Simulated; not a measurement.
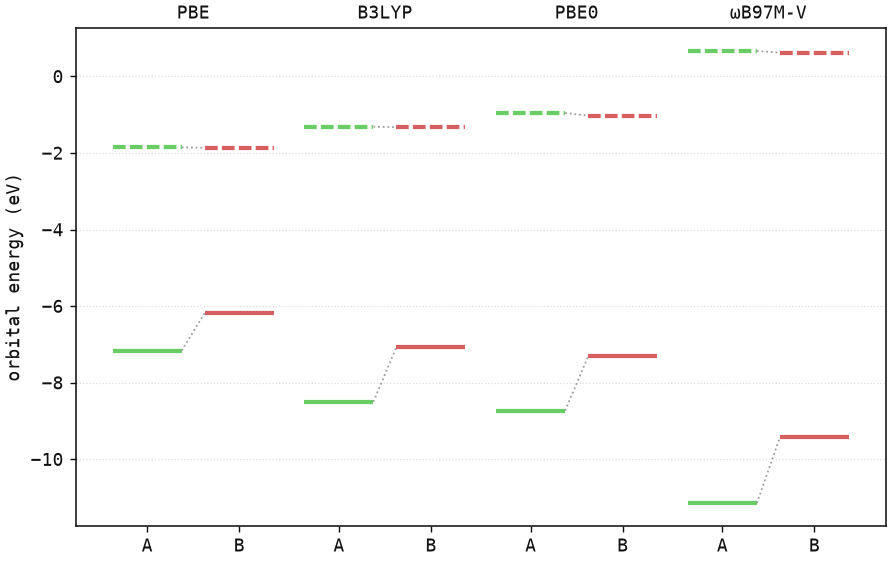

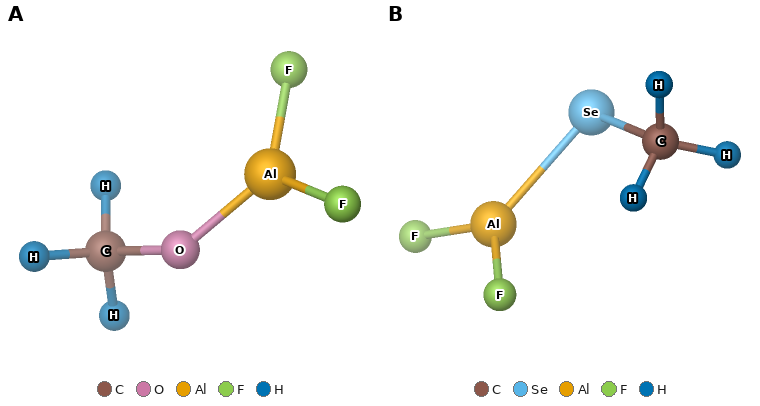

One change: A, CH₃AlF₂O (SMILES C[O][Al]([F])[F]), becomes B, CH₃AlF₂Se (SMILES C[Se][Al]([F])[F]). CH₃O (bound through O) on Al is replaced by CH₃Se (bound through Se). HOMO (solid) and LUMO (dashed) computed in def2-TZVPP at PBE0-D4/def2-TZVP geometries, both minima by their frequencies, gas phase. Empty levels above zero depend strongly on the basis.

Question: What does the change do to HOMO and LUMO?

Answer: PBE: the HOMO rises by 0.99 eV, the LUMO hardly moves, and the separation goes from 5.31 to 4.32 eV. B3LYP: the HOMO rises by 1.43 eV, the LUMO hardly moves, and the separation goes from 7.19 to 5.75 eV. PBE0: the HOMO rises by 1.42 eV, the LUMO falls by 0.07 eV, and the separation goes from 7.77 to 6.29 eV. ωB97M-V: the HOMO rises by 1.72 eV, the LUMO falls by 0.04 eV, and the separation goes from 11.81 to 10.05 eV.

Question: Do the functionals agree on the effect?

Answer: They agree on the direction for both levels; the HOMO shift lies between 0.99 and 1.72 eV and the LUMO shift between −0.07 and −0.01 eV, while the separations themselves differ by up to 6.5 eV between functionals.

Caveats: one conformer of each flexible molecule.
